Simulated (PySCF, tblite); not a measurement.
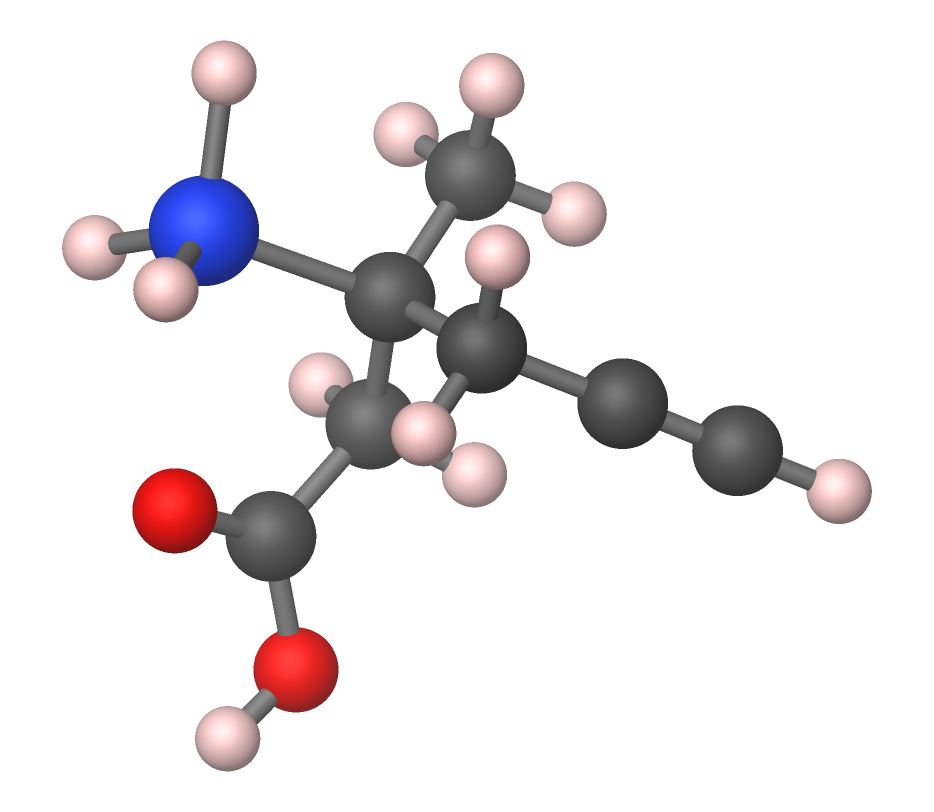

Rendered structure (ball-and-stick style). Every bond is drawn as one stick, whatever its order. Colours: carbon dark grey, silicon blue, oxygen red, hydrogen pink.

The geometry was computed by an optimisation with GFN2-xTB. A GFN2-xTB frequency run at this geometry shows a minimum.

What does the picture show?

It has 22 atoms: 7 carbon, 12 hydrogen, 2 oxygen and 1 silicon (C7H12O2Si). As SMILES it reads `C#CC[C@](C)([SiH3])CC(=O)O`. It has no ring. Among its groups: carboxylic acid, alkyne, Si–H bond. The point group is C1. Coordination: 2 C linear; 4 C tetrahedral; 1 Si tetrahedral; 1 C trigonal planar; 1 O bent.

The parts below concern this one geometry. Atoms keep their numbers from picture to picture.

### Shape

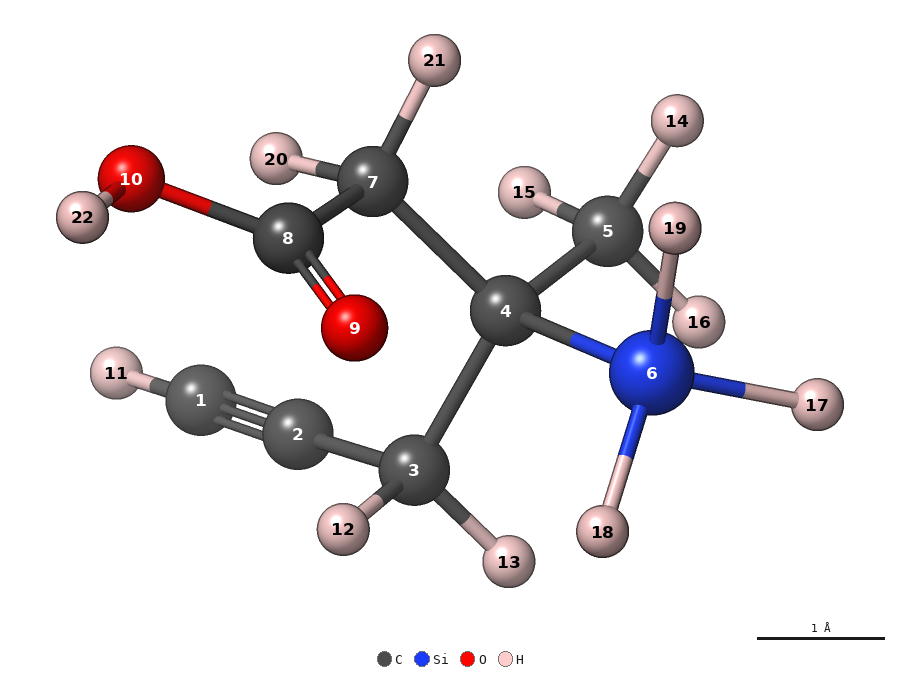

Numbered structure. A GFN2-xTB frequency run at this geometry shows a minimum.

Estimate the angles C1–C2–C3, C2–C3–H12, C2–C3–H13, C3–C4–Si6, C4–C3–H12, C4–C5–H14, C4–Si6–H18, C4–Si6–H19, C4–C7–C8, C4–C7–H20, C8–C7–H21, O9–C8–O10.

```tsv
angle	degrees
C1–C2–C3	178.2
C2–C3–H12	108.5
C2–C3–H13	108.7
C3–C4–Si6	109.2
C4–C3–H12	109.6
C4–C5–H14	110.8
C4–Si6–H18	113.0
C4–Si6–H19	110.0
C4–C7–C8	111.1
C4–C7–H20	112.0
C8–C7–H21	106.8
O9–C8–O10	122.0
```

### Electronic properties

A GFN2-xTB frequency run at this geometry shows a minimum. Level of theory: PBE0/pcSseg-1, gas phase (PySCF 2.14.0).

What does the calculation give?

- dipole moment: 2.07 D
- HOMO energy (Kohn–Sham orbital): −7.86 eV
- LUMO energy (Kohn–Sham orbital): −0.12 eV
- HOMO–LUMO gap: 7.74 eV

### NMR shielding

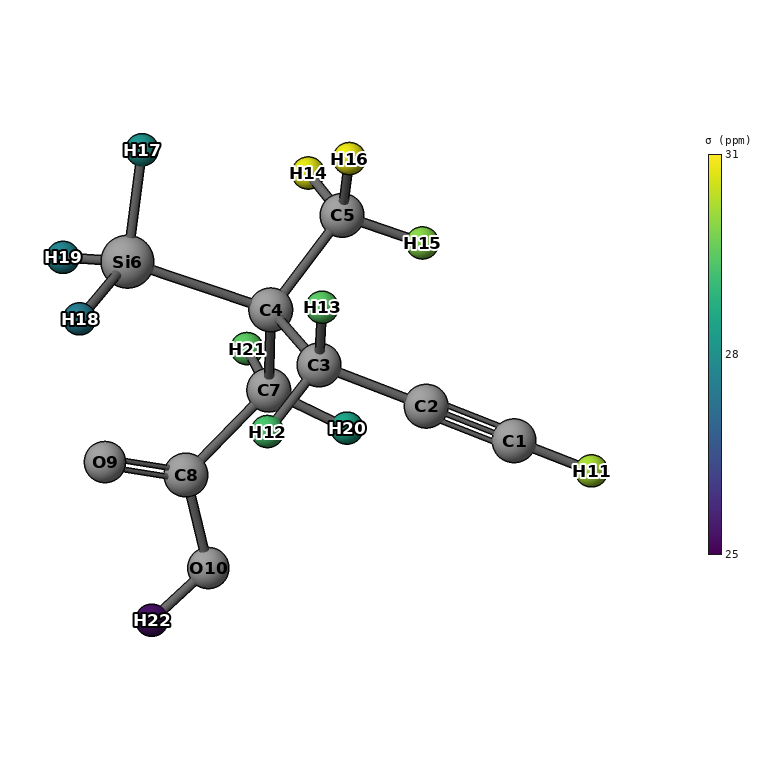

Atoms are coloured by their isotropic NMR shieldings (H only, the others grey). A GFN2-xTB frequency run at this geometry shows a minimum. Method: GIAO PBE0/pcSseg-1 NMR shielding, non-relativistic, gas phase (PySCF 2.14.0).

Which H atom is the most shielded (lowest chemical shift)?

Answer. H16 (30.77 ppm).

Which H atom is the least shielded (highest chemical shift)?

Answer. H22 (25.28 ppm).

How wide is the range of H shifts?

Answer. 5.49 ppm.

Give the isotropic NMR shieldings of the H atoms atom by atom.

```csv
atom,σ (ppm)
H11,30.22
H12,29.27
H13,29.45
H14,30.72
H15,29.90
H16,30.77
H17,28.06
H18,27.50
H19,27.71
H20,28.46
H21,29.48
H22,25.28
```

### Quadrupole coupling

A GFN2-xTB frequency run at this geometry shows a minimum. Electric field gradients from the ground-state density, PBE0/pcSseg-1 (PySCF 2.14.0), non-relativistic apart from any core potentials.

Give the largest field-gradient component, the quadrupole coupling constant and the asymmetry for 17O at O9 (Q = −25.6 mb), 17O at O10 (Q = −25.6 mb), 2H at H11 (Q = 2.86 mb), 2H at H12 (Q = 2.86 mb), 2H at H13 (Q = 2.86 mb), 2H at H14 (Q = 2.86 mb).

| atom | V_zz (a.u.) | e²qQ/h (MHz) | η |
| --- | --- | --- | --- |
| O9 | −1.464 | 8.80 | 0.08 |
| O10 | 1.625 | −9.77 | 0.40 |
| H11 | 0.398 | 0.267 | 0.00 |
| H12 | 0.295 | 0.198 | 0.01 |
| H13 | 0.299 | 0.201 | 0.03 |
| H14 | 0.314 | 0.211 | 0.03 |

The geometry is semi-empirical. Around Si such bond lengths and angles can be off by a tenth of an ångström or more and by several degrees, and values that hang on the shape move with them.

Wall-clock, with 22 atoms in the input: PBE0/pcSseg-1 NMR shielding in PySCF, 1.7 min, on one thread of Arm Neoverse N1. The hosts were shared with other jobs.
